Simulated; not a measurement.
# Simulated STM of honeycomb BP on Zr(0001), part 3 of 3

Wanted: filled- and empty-state images of honeycomb BP on Zr(0001).

Plane-wave DFT, PBE-D3(BJ), built-in PAW (the session's first sound run).

So far, work function, upper face (eV): step 2 (relaxation) 5.29; step 3 (images and spectra) 5.33.

## 5. A changed input: scf.mixing.preconditioner = "none"

Level of this step: plane-wave DFT, PBE-D3(BJ), built-in PAW; Tersoff-Hamann images.

Another changed input: it repeats the earlier run that gave the images with scf.mixing.preconditioner to none; its output block differs too.

input.yaml reads:

```yaml
crystal:
  lattice:
    - [3.21, 0.0, 0.0]
    - [-1.605, 2.7799415461, 0.0]
    - [0.0, 0.0, 27.718085]
  atoms:
    - { symbol: Zr, position: [0.3333333333, 0.6666666667, 0.3066589918] }
    - { symbol: Zr, position: [0.0, 0.0, 0.3994754688] }
    - { symbol: Zr, position: [0.3333333333, 0.6666666667, 0.4910713563] }
    - { symbol: Zr, position: [0.0, 0.0, 0.5870380079] }
    - { symbol: P, position: [0.0, 0.0, 0.6792162374] }
    - { symbol: B, position: [0.6666666667, 0.3333333333, 0.6538939454] }
kpoints:
  mp_grid: { grid: [24, 24, 1] }
hamiltonian:
  xc: pbe
  dispersion: d3bj
scf:
  occupations: { method: fermi_dirac, width: 0.05 }
  convergence: { dr2_threshold: 1.0e-09 }
  n_extra_bands: 15
  mixing: { preconditioner: none }
efield:
  axis: 3
  dipole_correction: true
  ramp_position: 0.97
  ramp_width: 0.06
output:
  band_densities: [{ e_range: [-0.7, 0] }, { e_range: [0, 0.7] }]
  write_potential: true
  write_density: true
  volumetric_format: npy
```

Run with:

```sh
> dft run input.yaml --threads 2 --pin off --max-ram 3072MiB --backend cpu --events-out ev --progress --plain --runs-dir out
```

Numbers of over 12 decimals in the logs are rounded to 6 here.

Output:

```text
[...]
Crystal: 6 atoms, lattice volume = 247.345 Å³
Basis set: ecut = 420 eV, 4929 PW (Γ)
Bands: 43, of which v1, the nominal top of the filled ones, is band 28 counted from 1 (27 counted from 0)
Symmetry: 6 space group operations
[...]
k-points: 61 of 576 (time reversal used)
[...]
SCF iter   1: F=—  HF=-17648.968042 eV  |F-HF|=—  |Δ(HF+E_count)|=         —  Δρ=6.63e-3  dr2=2.15e0  ethr=1.77e-3  p=-0.083 e·Å  D=-6.08e-2 V/Å  ΔV_dip=1.69 eV  dr2_dipole=2.46e-3  V_vac-E_F(+/−)=5.90/4.21 eV  ⟨swp⟩=7.2  Hψ=12424  notcnv=0  defer=83
[...]
SCF iter  17: F=-17648.910836 eV  HF=-17648.910836 eV  |F-HF|=8.29e-10  |Δ(HF+E_count)|=  5.57e-10  Δρ=1.30e-7  dr2=6.31e-10  ethr=1.79e-12  p=-0.055 e·Å  D=-4.02e-2 V/Å  ΔV_dip=1.11 eV  dr2_dipole=2.99e-10  V_vac-E_F(+/−)=5.33/4.22 eV  ⟨swp⟩=12.0  Hψ=9105  notcnv=0
SCF 1 converged in 17 iterations: F = -17648.910836 eV  dr2 = 6.31e-10
[...]
SCF converged after 17 iterations
Stability not checked: this state was not tested for a lower state beside it, because the mixer in use, unlike msr1, does not test its closes by its own steps (another_mixer; see scf.mixing.algorithm and scf.lower_state_search)
Free energy (F): -17648.910836 eV
[...]
Internal energy: -17648.855815 eV  (E = F + TS)
E sigma→0 (E₀):  -17648.883325 eV
Entropy (-TS):   -0.055021 eV (-9.170 meV/atom)
Fermi energy:    3.563510 eV
Dipole field:    D = -0.040136 V/Å  (p = -0.054862 e·Å, saw-weighted, corrected)
Work function:   Φ+ = 5.3285 eV   Φ− = 4.2160 eV
[...]
--- Band table (eV; the first three rows and the last of 61) ---
  k-point 0: bands = [... 24 lower, 3.5135, 3.5761, 4.3387, 4.4226, 4.4549, 4.4549, 4.5203, 4.5203, ... 11 higher]
  k-point 1: bands = [... 24 lower, 3.5038, 3.5892, 4.2815, 4.2951, 4.4594, 4.4953, 4.5084, 4.5597, ... 11 higher]
  k-point 2: bands = [... 24 lower, 3.4409, 3.5902, 4.0474, 4.1268, 4.3648, 4.4769, 4.6127, 4.6751, ... 11 higher]
  k-point 60: bands = [... 24 lower, 2.3745, 2.5798, 2.8538, 3.4544, 3.6683, 3.7207, 3.7761, 3.8849, ... 11 higher]
--- Band densities, each state counted as filled ---
  window                                       electrons  max residual (eV)  cut levels
  e_range: [-0.7, 0]                            4.500000             5.8e-6           0
  e_range: [0, 0.7]                             4.166667             4.2e-4           0
```

The job ended after 93 s (2 threads of Arm Neoverse N1, shared host; peak memory 0.94 GiB).

Numbers from this step:

```
work function, lower face      : 4.216 eV
dipole along the normal        : -0.05486 e·Å
step between the vacuum levels : 1.113 eV
```

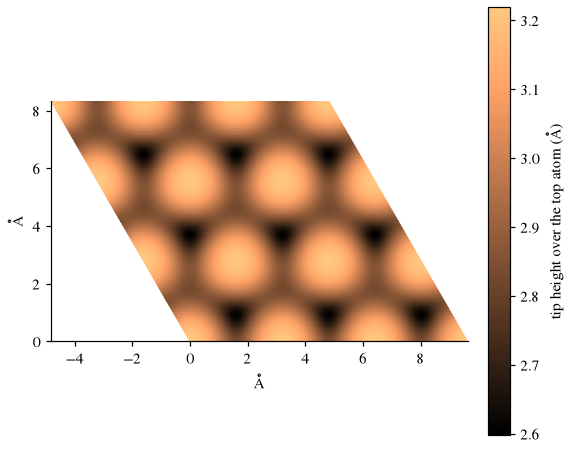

Tip height over the top atom over a1 and a2. Constant current at the density 8.246e-05 e/Å^3, sample bias -0.7 V. The cell is repeated, with its origin at the lower left corner.

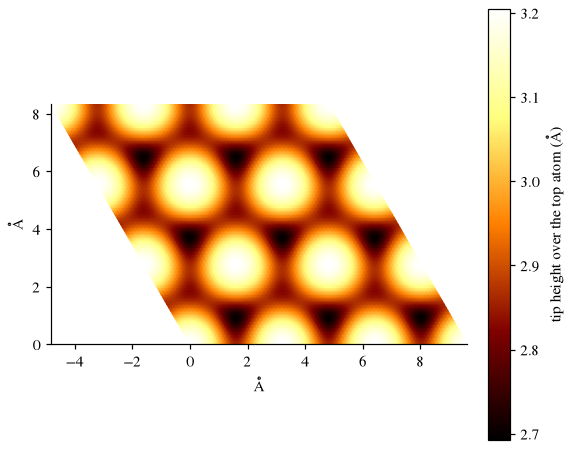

Tip height over the top atom over a1 and a2. Constant current at the density 5.252e-05 e/Å^3, sample bias +0.7 V. The cell is repeated, with its origin at the lower left corner.

| quantity | this run | earlier run | difference |
| --- | --- | --- | --- |
| work function, upper face (eV) | 5.329 | 5.329 | -5.3e-4 |
| work function, lower face (eV) | 4.216 | 4.215 | 5.7e-4 |
| dipole along the normal (e·Å) | -0.05486 | -0.05492 | 5.4e-5 |
| decay constant at -0.7 V (Å⁻¹) | 1.405 | 1.405 | -2.0e-5 |
| corrugation at -0.7 V, setpoint from 3 Å (Å) | 0.6239 | 0.6239 | 2.2e-7 |
| decay constant at +0.7 V (Å⁻¹) | 1.266 | 1.266 | -3.1e-5 |
| corrugation at +0.7 V, setpoint from 3 Å (Å) | 0.5155 | 0.5155 | -2.2e-6 |

Nothing in the table moves by 0.01 in its unit (for the dipole 0.5 % and 5e-5 e·Å). The run took 17 SCF cycles against 10.

## 6. Results

```json
{
  "work function": "5.33 eV",
  "filled states, sample bias -0.2 V, setpoint the mean density at 3 Å": "corrugation 0.77 Å, highest over P",
  "filled states, sample bias -0.2 V, setpoint the mean density at 4.5 Å": "corrugation 0.22 Å, highest over P",
  "filled states, sample bias -0.7 V, setpoint the mean density at 3 Å": "corrugation 0.62 Å, highest over P",
  "filled states, sample bias -0.7 V, setpoint the mean density at 4.5 Å": "corrugation 0.22 Å, highest over P",
  "filled states, sample bias -1.5 V, setpoint the mean density at 3 Å": "corrugation 0.65 Å, highest over P",
  "filled states, sample bias -1.5 V, setpoint the mean density at 4.5 Å": "corrugation 0.25 Å, highest over P",
  "empty states, sample bias +0.2 V, setpoint the mean density at 3 Å": "corrugation 0.72 Å, highest over P",
  "empty states, sample bias +0.2 V, setpoint the mean density at 4.5 Å": "corrugation 0.20 Å, highest over P",
  "empty states, sample bias +0.7 V, setpoint the mean density at 3 Å": "corrugation 0.52 Å, highest over P",
  "empty states, sample bias +0.7 V, setpoint the mean density at 4.5 Å": "corrugation 0.14 Å, highest over P",
  "empty states, sample bias +1.5 V, setpoint the mean density at 3 Å": "corrugation 0.41 Å, highest over P",
  "empty states, sample bias +1.5 V, setpoint the mean density at 4.5 Å": "corrugation 0.093 Å, highest over P"
}
```

In words: The bright spots lie over P in the filled states and over P in the empty states, with corrugations from 0.093 to 0.77 Å. Between 3 and 5 Å the density falls as exp(−2κz) with κ from 1.18 to 1.45 Å⁻¹, so the current drops by a factor of 11 to 18 per ångström. The Tersoff-Hamann model takes an s-wave tip and leaves out forces between tip and sample. The metal is strained in the plane to fit the layer, and one registry was run. Spin-orbit coupling is left out.

[Logs are printed without paths, hosts, clocks, repeated set-up lines and the standing remarks that a program may print on its own settings, such as how far it seeks lower states.]

[Hosts, paths, dates, database ids (printed as entryN), source tags and the programs' standing remarks are cut or masked in the printed files.]
